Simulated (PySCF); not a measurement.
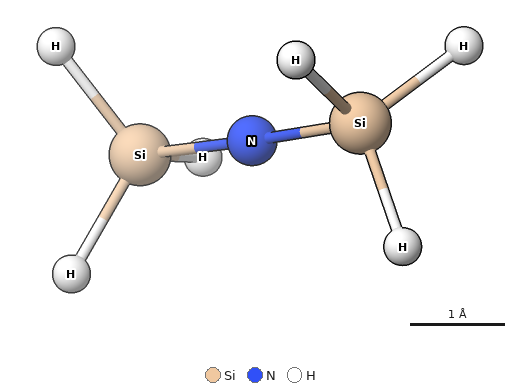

*The input geometry (ball-and-stick view, seen at an oblique angle).*

## Si₂NH₆: geometry relaxation

Si₂NH₆, multiplicity 2, computed with PBE0-D3(BJ)/def2-SVP geometry optimisation, gas phase (PySCF 2.14.0).

The input
```
{"job": {"xc": "PBE0", "basis": "def2-SVP", "d3": "d3bj", "grid": 2, "kind": "geom", "shake": 0.01}, "charge": 0, "multiplicity": 2}
Si     1.676413    -0.164480     0.259267
N     -0.011617    -0.050561     0.009440
Si    -1.677490     0.132120    -0.262727
H      2.233358    -1.201334    -0.602151
H      1.904784    -0.455314     1.658597
H      2.261539     1.156688    -0.097056
H     -2.216995    -1.184048    -0.570700
H     -1.844615     1.062652    -1.384738
H     -2.281128     0.681130     0.981518
```

The first line tells a small driver script what to run in PySCF; the rest is the geometry in Å.

Run on 1 CPU thread, shared host.

Launched with:
```bash
OMP_NUM_THREADS=1 python <driver script> task.json out
```

Output
```
step   0  E = -636.74812482  max force = 0.017639
step   1  E = -636.75140142  max force = 0.008508
step   2  E = -636.75293320  max force = 0.003471
step   3  E = -636.75308788  max force = 0.001735
step   4  E = -636.75315863  max force = 0.001137
step   5  E = -636.75326869  max force = 0.002594
step   6  E = -636.75332289  max force = 0.001371
step   7  E = -636.75334299  max force = 0.001215
step   8  E = -636.75337675  max force = 0.000822
step   9  E = -636.75340738  max force = 0.001373
step  10  E = -636.75343835  max force = 0.010181
step  11  E = -636.75372483  max force = 0.004402
step  12  E = -636.75400626  max force = 0.004643
step  13  E = -636.75425802  max force = 0.001779
step  14  E = -636.75436730  max force = 0.002354
step  15  E = -636.75446046  max force = 0.002486
step  16  E = -636.75474038  max force = 0.002578
step  17  E = -636.75490143  max force = 0.001649
step  18  E = -636.75502897  max force = 0.000919
step  19  E = -636.75504329  max force = 0.000369
optimisation converged
```

Trajectory as extended XYZ (Å, eV, eV/Å), 20 frames, from step=0 to step=19
```
9
Properties=species:S:1:pos:R:3:forces:R:3 step=0 energy=-17326.79902
Si    1.6764   -0.1645    0.2593   -0.7885   0.3278  -0.5690
N    -0.0116   -0.0506    0.0094    0.5038   0.2075  -0.1954
Si   -1.6775    0.1321   -0.2627    0.4048   0.2299   0.8736
H     2.2334   -1.2013   -0.6021    0.5634  -0.4939  -0.2971
H     1.9048   -0.4553    1.6586    0.3483  -0.2179   0.9071
H     2.2615    1.1567   -0.0971    0.0923   0.1603  -0.0339
H    -2.2170   -1.1841   -0.5707   -0.5282  -0.6293  -0.2215
H    -1.8446    1.0627   -1.3847   -0.1220   0.3420  -0.4340
H    -2.2811    0.6811    0.9815   -0.4740   0.0736  -0.0296
9
Properties=species:S:1:pos:R:3:forces:R:3 step=1 energy=-17326.88818
Si    1.7267   -0.1938    0.2292    0.3048   0.3275   0.0306
N     0.0549    0.0359   -0.0386   -0.1633  -0.4375   0.2934
Si   -1.6460    0.1623   -0.1752   -0.1527   0.1933  -0.4325
H     2.4370   -1.2366   -0.5816   -0.2274  -0.0004  -0.0690
H     2.0284   -0.4969    1.6651   -0.0987   0.0213   0.0180
H     2.3195    1.1415   -0.1195    0.0572  -0.0519   0.0153
H    -2.2656   -1.1575   -0.5282    0.1144  -0.0063   0.0244
H    -1.8186    1.0989   -1.3379   -0.0872  -0.0195   0.0461
H    -2.4362    0.7177    0.9734    0.2529  -0.0265   0.0737
9
Properties=species:S:1:pos:R:3:forces:R:3 step=2 energy=-17326.92986
Si    1.7266   -0.1744    0.2393    0.1283   0.0931   0.0115
N     0.0524    0.0255   -0.0360   -0.0319  -0.1785   0.0842
Si   -1.6424    0.1624   -0.2020   -0.0855   0.1232  -0.1363
H     2.3750   -1.2394   -0.5872   -0.0391  -0.0040  -0.0296
H     2.0007   -0.4862    1.6785   -0.0137   0.0257   0.0034
H     2.3493    1.1453   -0.1097    0.0030  -0.0292   0.0126
H    -2.2409   -1.1690   -0.5362    0.0315  -0.0079  -0.0096
H    -1.8573    1.1034   -1.3513   -0.0258  -0.0259   0.0291
H    -2.3635    0.7039    0.9912    0.0332   0.0035   0.0346
9
Properties=species:S:1:pos:R:3:forces:R:3 step=3 energy=-17326.93407
Si    1.7292   -0.1718    0.2435    0.0010   0.0015   0.0211
N     0.0503    0.0116   -0.0305    0.0037  -0.0892  -0.0010
Si   -1.6440    0.1648   -0.2100   -0.0076   0.0708   0.0043
H     2.3631   -1.2403   -0.5896    0.0004   0.0037  -0.0066
H     2.0032   -0.4780    1.6836    0.0192   0.0145  -0.0028
H     2.3514    1.1450   -0.1082   -0.0072   0.0064  -0.0035
H    -2.2374   -1.1684   -0.5445    0.0106  -0.0047  -0.0096
H    -1.8674    1.1063   -1.3537   -0.0078  -0.0020   0.0034
H    -2.3482    0.7022    0.9961   -0.0121  -0.0010  -0.0054
9
Properties=species:S:1:pos:R:3:forces:R:3 step=4 energy=-17326.93600
Si    1.7298   -0.1746    0.2476   -0.0463  -0.0178   0.0404
N     0.0480   -0.0046   -0.0238    0.0097  -0.0584  -0.0401
Si   -1.6449    0.1674   -0.2117    0.0307   0.0499   0.0384
H     2.3620   -1.2404   -0.5903    0.0046   0.0034  -0.0002
H     2.0182   -0.4722    1.6864    0.0315   0.0066  -0.0063
H     2.3390    1.1460   -0.1114   -0.0127   0.0163  -0.0106
H    -2.2384   -1.1643   -0.5521    0.0088  -0.0063  -0.0052
H    -1.8647    1.1109   -1.3534   -0.0055   0.0084  -0.0034
H    -2.3489    0.7032    0.9953   -0.0207  -0.0021  -0.0131
9
Properties=species:S:1:pos:R:3:forces:R:3 step=5 energy=-17326.93899
Si    1.7271   -0.1917    0.2708   -0.1334  -0.0229   0.0078
N     0.0370   -0.0823    0.0065    0.0118   0.0787  -0.0600
Si   -1.6432    0.1820   -0.2164    0.1180  -0.0824   0.0664
H     2.3539   -1.2411   -0.5908    0.0138  -0.0115   0.0234
H     2.1023   -0.4476    1.6964    0.0150  -0.0190  -0.0072
H     2.2599    1.1498   -0.1306    0.0044   0.0282  -0.0104
H    -2.2337   -1.1436   -0.5858   -0.0208  -0.0062   0.0103
H    -1.8424    1.1362   -1.3499   -0.0002   0.0355  -0.0149
H    -2.3608    0.7098    0.9865   -0.0086  -0.0004  -0.0154
9
Properties=species:S:1:pos:R:3:forces:R:3 step=6 energy=-17326.94047
Si    1.7271   -0.1857    0.2614   -0.0512  -0.0133   0.0463
N     0.0417   -0.0521   -0.0078    0.0119   0.0009  -0.0705
Si   -1.6431    0.1757   -0.2142    0.0384   0.0053   0.0374
H     2.3601   -1.2418   -0.5878    0.0004  -0.0027   0.0054
H     2.0705   -0.4576    1.6925    0.0233  -0.0038  -0.0049
H     2.2887    1.1496   -0.1244   -0.0115   0.0095  -0.0096
H    -2.2378   -1.1514   -0.5723    0.0058  -0.0042   0.0039
H    -1.8509    1.1282   -1.3501   -0.0032   0.0103  -0.0006
H    -2.3562    0.7068    0.9894   -0.0139  -0.0021  -0.0075
9
Properties=species:S:1:pos:R:3:forces:R:3 step=7 energy=-17326.94102
Si    1.7258   -0.1873    0.2636   -0.0240  -0.0064   0.0385
N     0.0417   -0.0567   -0.0095    0.0097  -0.0001  -0.0625
Si   -1.6419    0.1770   -0.2148    0.0145   0.0074   0.0268
H     2.3598   -1.2432   -0.5852   -0.0020  -0.0030   0.0034
H     2.0769   -0.4562    1.6933    0.0134  -0.0013  -0.0025
H     2.2812    1.1498   -0.1266   -0.0070   0.0041  -0.0055
H    -2.2361   -1.1502   -0.5740    0.0056  -0.0032   0.0028
H    -1.8510    1.1317   -1.3490   -0.0020   0.0048   0.0020
H    -2.3564    0.7066    0.9887   -0.0082  -0.0025  -0.0030
9
Properties=species:S:1:pos:R:3:forces:R:3 step=8 energy=-17326.94193
Si    1.7229   -0.1903    0.2677    0.0395   0.0115   0.0176
N     0.0433   -0.0624   -0.0232    0.0031  -0.0086  -0.0423
Si   -1.6388    0.1804   -0.2166   -0.0412   0.0124   0.0073
H     2.3606   -1.2482   -0.5756   -0.0079  -0.0026  -0.0019
H     2.0834   -0.4524    1.6965   -0.0109   0.0059   0.0037
H     2.2696    1.1488   -0.1310    0.0065  -0.0077   0.0048
H    -2.2296   -1.1485   -0.5759    0.0028  -0.0004  -0.0013
H    -1.8585    1.1401   -1.3451    0.0013  -0.0070   0.0052
H    -2.3529    0.7039    0.9900    0.0068  -0.0036   0.0067
9
Properties=species:S:1:pos:R:3:forces:R:3 step=9 energy=-17326.94277
Si    1.7215   -0.1908    0.2685    0.0706   0.0226   0.0114
N     0.0464   -0.0607   -0.0425   -0.0004  -0.0207  -0.0365
Si   -1.6371    0.1822   -0.2183   -0.0681   0.0185   0.0002
H     2.3631   -1.2529   -0.5665   -0.0117  -0.0017  -0.0055
H     2.0759   -0.4493    1.6995   -0.0216   0.0102   0.0065
H     2.2710    1.1470   -0.1323    0.0131  -0.0137   0.0103
H    -2.2251   -1.1488   -0.5748    0.0018   0.0014  -0.0042
H    -1.8706    1.1448   -1.3417    0.0021  -0.0129   0.0062
H    -2.3449    0.7000    0.9946    0.0142  -0.0037   0.0115
9
Properties=species:S:1:pos:R:3:forces:R:3 step=10 energy=-17326.94361
Si    1.6834   -0.1887    0.2697    0.5235   0.0722  -0.0620
N     0.0902   -0.0307   -0.3124   -0.0351  -0.0131  -0.0026
Si   -1.5971    0.2037   -0.2396   -0.4734  -0.0271  -0.0246
H     2.3681   -1.3073   -0.4478   -0.0088   0.0023  -0.0259
H     1.9203   -0.3998    1.7343   -0.1600   0.0512   0.0218
H     2.2996    1.1203   -0.1409    0.0729  -0.0652   0.0816
H    -2.1475   -1.1553   -0.5552   -0.0642   0.0226  -0.0399
H    -2.0220    1.1889   -1.2849    0.0402  -0.0597   0.0123
H    -2.1949    0.6404    1.0635    0.1048   0.0168   0.0395
9
Properties=species:S:1:pos:R:3:forces:R:3 step=11 energy=-17326.95141
Si    1.7080   -0.1868    0.2637    0.2264   0.0834   0.0169
N     0.0737   -0.0287   -0.2069   -0.0093  -0.1137  -0.0360
Si   -1.6212    0.1896   -0.2294   -0.2129   0.0679  -0.0286
H     2.3806   -1.2846   -0.4970   -0.0365   0.0038  -0.0301
H     1.9698   -0.4245    1.7193   -0.0635   0.0335   0.0120
H     2.3104    1.1308   -0.1325    0.0402  -0.0427   0.0424
H    -2.1944   -1.1561   -0.5584    0.0057   0.0120  -0.0207
H    -1.9670    1.1662   -1.3111   -0.0039  -0.0402   0.0118
H    -2.2598    0.6656    1.0390    0.0540  -0.0038   0.0323
9
Properties=species:S:1:pos:R:3:forces:R:3 step=12 energy=-17326.95906
Si    1.6986   -0.1818    0.2595    0.2388   0.0909   0.0141
N     0.0877   -0.0138   -0.2918   -0.0092  -0.1149  -0.0417
Si   -1.6106    0.1915   -0.2352   -0.2251   0.0590  -0.0275
H     2.3823   -1.2973   -0.4644   -0.0361   0.0021  -0.0312
H     1.9012   -0.4078    1.7267   -0.0692   0.0357   0.0095
H     2.3353    1.1221   -0.1277    0.0412  -0.0461   0.0527
H    -2.1787   -1.1597   -0.5514    0.0026   0.0144  -0.0227
H    -2.0138    1.1716   -1.2927   -0.0053  -0.0400   0.0145
H    -2.2019    0.6465    1.0638    0.0623  -0.0011   0.0323
9
Properties=species:S:1:pos:R:3:forces:R:3 step=13 energy=-17326.96592
Si    1.7029   -0.1752    0.2556    0.0657   0.0376   0.0340
N     0.0893   -0.0159   -0.3060   -0.0030  -0.0460  -0.0915
Si   -1.6137    0.1897   -0.2395   -0.0616   0.0040   0.0432
H     2.3812   -1.2963   -0.4643   -0.0181   0.0008  -0.0107
H     1.8705   -0.3981    1.7274   -0.0175   0.0167   0.0066
H     2.3613    1.1196   -0.1167    0.0165  -0.0171   0.0240
H    -2.1847   -1.1601   -0.5536   -0.0004   0.0084  -0.0130
H    -2.0323    1.1666   -1.2908   -0.0034  -0.0074   0.0003
H    -2.1745    0.6411    1.0745    0.0218   0.0030   0.0070
9
Properties=species:S:1:pos:R:3:forces:R:3 step=14 energy=-17326.96889
Si    1.7034   -0.1695    0.2521   -0.0449  -0.0076   0.0524
N     0.0920   -0.0188   -0.3295    0.0172   0.0064  -0.1210
Si   -1.6132    0.1868   -0.2421    0.0277  -0.0168   0.0670
H     2.3801   -1.2953   -0.4610    0.0004  -0.0047   0.0067
H     1.8379   -0.3872    1.7282    0.0148   0.0010   0.0006
H     2.3815    1.1172   -0.1056   -0.0022   0.0088  -0.0015
H    -2.1901   -1.1601   -0.5550   -0.0025  -0.0006  -0.0001
H    -2.0492    1.1627   -1.2861   -0.0004   0.0107   0.0009
H    -2.1423    0.6357    1.0857   -0.0102   0.0028  -0.0049
9
Properties=species:S:1:pos:R:3:forces:R:3 step=15 energy=-17326.97142
Si    1.7002   -0.1659    0.2488   -0.0899  -0.0296   0.0552
N     0.0962   -0.0219   -0.3623    0.0297   0.0367  -0.1278
Si   -1.6092    0.1842   -0.2439    0.0616  -0.0243   0.0659
H     2.3823   -1.2955   -0.4527    0.0105  -0.0074   0.0198
H     1.8038   -0.3767    1.7285    0.0271  -0.0103  -0.0019
H     2.3929    1.1156   -0.0962   -0.0140   0.0206  -0.0174
H    -2.1939   -1.1597   -0.5542   -0.0024  -0.0062   0.0114
H    -2.0648    1.1611   -1.2781    0.0035   0.0204   0.0041
H    -2.1074    0.6304    1.0968   -0.0262   0.0000  -0.0093
9
Properties=species:S:1:pos:R:3:forces:R:3 step=16 energy=-17326.97904
Si    1.6773   -0.1563    0.2359   -0.1326  -0.0715   0.0258
N     0.1149   -0.0325   -0.4981    0.0446   0.1045  -0.0871
Si   -1.5836    0.1757   -0.2483    0.0918  -0.0415   0.0140
H     2.3914   -1.2974   -0.4117    0.0343  -0.0174   0.0580
H     1.6660   -0.3389    1.7236    0.0390  -0.0381  -0.0063
H     2.4118    1.1109   -0.0660   -0.0351   0.0458  -0.0530
H    -2.1978   -1.1576   -0.5435   -0.0023  -0.0214   0.0455
H    -2.1126    1.1594   -1.2393    0.0146   0.0468   0.0162
H    -1.9674    0.6083    1.1340   -0.0543  -0.0072  -0.0131
9
Properties=species:S:1:pos:R:3:forces:R:3 step=17 energy=-17326.98342
Si    1.6573   -0.1553    0.2272   -0.0757  -0.0455  -0.0094
N     0.1265   -0.0380   -0.5798    0.0283   0.0848  -0.0232
Si   -1.5622    0.1720   -0.2499    0.0543  -0.0337  -0.0421
H     2.4015   -1.2997   -0.3790    0.0269  -0.0160   0.0610
H     1.5834   -0.3216    1.7151    0.0257  -0.0420  -0.0048
H     2.4012    1.1115   -0.0561   -0.0309   0.0354  -0.0482
H    -2.1934   -1.1570   -0.5296    0.0010  -0.0178   0.0497
H    -2.1280    1.1643   -1.2117    0.0132   0.0429   0.0233
H    -1.8862    0.5952    1.1505   -0.0428  -0.0081  -0.0063
9
Properties=species:S:1:pos:R:3:forces:R:3 step=18 energy=-17326.98689
Si    1.6482   -0.1607    0.2221   -0.0034   0.0213  -0.0105
N     0.1311   -0.0396   -0.6102    0.0030   0.0098   0.0135
Si   -1.5527    0.1724   -0.2519    0.0098  -0.0049  -0.0473
H     2.4181   -1.3029   -0.3555    0.0005  -0.0055   0.0218
H     1.5587   -0.3243    1.7093    0.0036  -0.0236  -0.0006
H     2.3765    1.1166   -0.0642   -0.0107  -0.0007  -0.0169
H    -2.1893   -1.1578   -0.5163    0.0032  -0.0013   0.0197
H    -2.1244    1.1764   -1.1989    0.0040   0.0097   0.0168
H    -1.8662    0.5912    1.1523   -0.0101  -0.0047   0.0036
9
Properties=species:S:1:pos:R:3:forces:R:3 step=19 energy=-17326.98728
Si    1.6515   -0.1617    0.2233    0.0035   0.0190   0.0059
N     0.1297   -0.0377   -0.5970   -0.0036  -0.0053  -0.0007
Si   -1.5561    0.1741   -0.2534    0.0040   0.0002  -0.0082
H     2.4203   -1.3039   -0.3553   -0.0019  -0.0032  -0.0003
H     1.5758   -0.3324    1.7105   -0.0015  -0.0041   0.0001
H     2.3718    1.1184   -0.0717   -0.0007  -0.0059  -0.0033
H    -2.1881   -1.1585   -0.5153   -0.0001   0.0009   0.0003
H    -2.1198    1.1805   -1.2021    0.0002   0.0002   0.0037
H    -1.8851    0.5927    1.1477    0.0002  -0.0017   0.0025
```

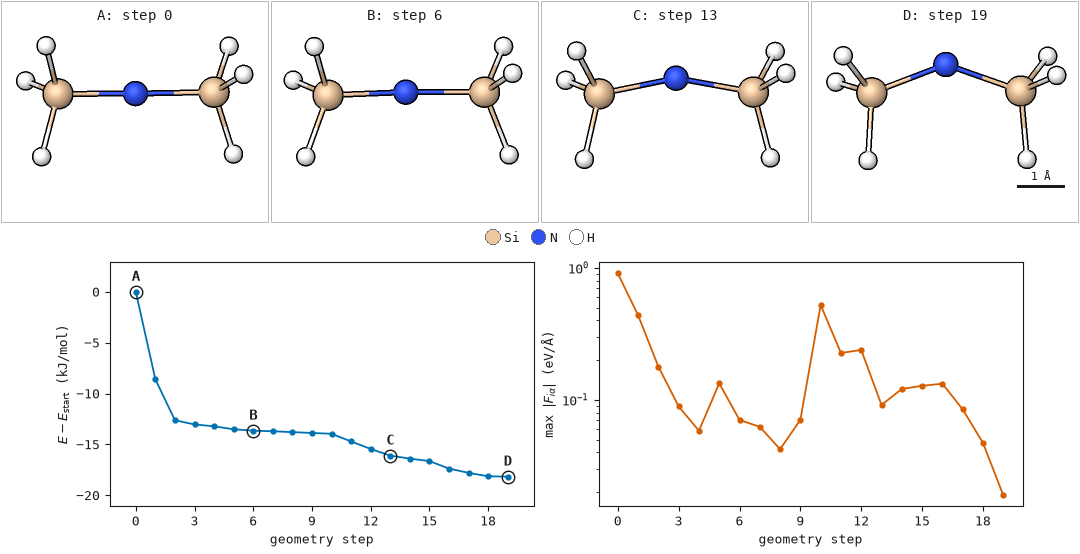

*Frames of the relaxation (ball-and-stick view, seen at a tilt) above the curves, on which the letters mark them (steps are counted from 0).*

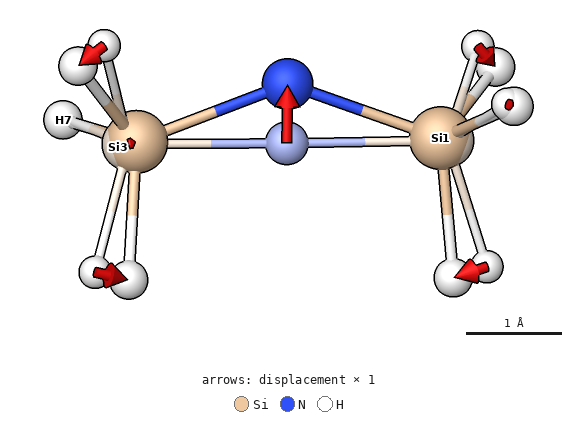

*Start (faint) and end (solid) with the displacements as red arrows, at true length (ball-and-stick view, seen at a tilt). The two geometries are laid on each other by the best rigid fit.*

The energy falls by 18.2 kJ/mol in 19 geometry steps. Largest force component: 0.91 eV/Å at the start, 0.019 eV/Å at the end. N2 moves most after the best rigid fit: 0.63 Å. By element the largest moves are N 0.63 Å, H 0.40 Å, Si 0.09 Å. Among the contacts that change: Si1–H5 1.447 → 1.499 Å, Si3–H7 1.455 → 1.498 Å, N2–Si3 1.698 → 1.733 Å, Si1–H4 1.459 → 1.493 Å. Among the angles that change: Si1–N2–Si3 177.5° → 140.2°, N2–Si1–H5 108.1° → 115.7°, H4–Si1–H5 111.6° → 108.9°. (Atoms are counted from 1 in the order of the input.)

Summary

- outcome: converged
- total energy: −636.755043 hartree
- ⟨S²⟩: 0.755
- dipole moment: 0.65 D
- point group: C2
- wall time: 2.6 min
- peak memory: 0.41 GiB

Hardware used: one thread of Arm Neoverse N1. The machine was shared with other jobs.
